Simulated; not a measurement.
The calculation's input:

```
crystal:
  periodic: [false, false, false]
  atoms:
    - { symbol: C, position_ang: [-1.1977, -2.3726, -0.5382] }
    - { symbol: C, position_ang: [-0.6369, -1.5231, -1.4258] }
    - { symbol: O, position_ang: [0.1878, -0.4699, -1.2217] }
    - { symbol: Si, position_ang: [0.5818, 0.2777, 0.2538] }
    - { symbol: C, position_ang: [1.9765, 1.4051, 0.1442] }
    - { symbol: C, position_ang: [-0.98, 1.2163, 0.877] }
    - { symbol: H, position_ang: [-1.8604, -3.1243, -0.9064] }
    - { symbol: H, position_ang: [-1.0922, -2.2248, 0.5171] }
    - { symbol: H, position_ang: [-0.7506, -1.6382, -2.4538] }
    - { symbol: H, position_ang: [0.8379, -0.7798, 1.283] }
    - { symbol: H, position_ang: [2.8607, 0.8709, -0.1336] }
    - { symbol: H, position_ang: [2.199, 1.8737, 1.1531] }
    - { symbol: H, position_ang: [1.7457, 2.2447, -0.5718] }
    - { symbol: H, position_ang: [-1.8634, 0.5455, 1.0239] }
    - { symbol: H, position_ang: [-1.2677, 1.9737, 0.1801] }
    - { symbol: H, position_ang: [-0.7635, 1.7025, 1.8634] }
basis:
  gaussian: { orbitals: def2-SVP }
hamiltonian:
  xc: revpbe
relax:
  f_tol: 0.015
  max_steps: 40
output:
  orbitals: {}
```

Run with:

```sh
dft run input.yaml --threads 2 --pin off --max-ram 3072MiB --backend cpu --events-out ev --progress --plain --runs-dir out
```

The fields are those of the relaxed geometry.

Method: RKS revPBE/def2-SVP.

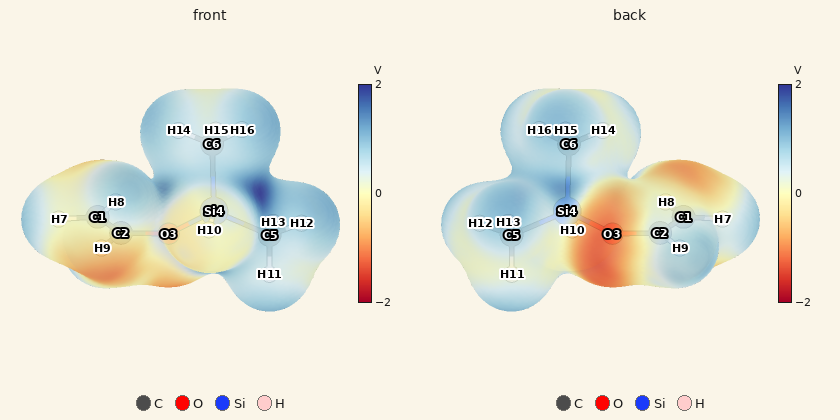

C4H10OSi (SMILES C=CO[SiH](C)C). The molecular electrostatic potential painted on the density surface at 0.004 e/bohr³, seen from the front and from behind; red is negative and blue positive.

Which sites attract a positive test charge, and which a negative one?

Answer. A positive charge is drawn to the negative regions and a negative charge to the positive ones. The most negative region (about −1.3 V, or −30 kcal/mol for a unit charge) lies over O3, the most positive (about +1.8 V, or +42 kcal/mol for a unit charge) over Si4. O3 is a likely acceptor of a hydrogen bond.

Cost: the revPBE/def2-SVP relaxation behind this (16 atoms in its input) took 28 s of wall time on 2 threads of Arm Neoverse V1, with a peak memory of 0.18 GiB. The host was shared, and the program was a development build.
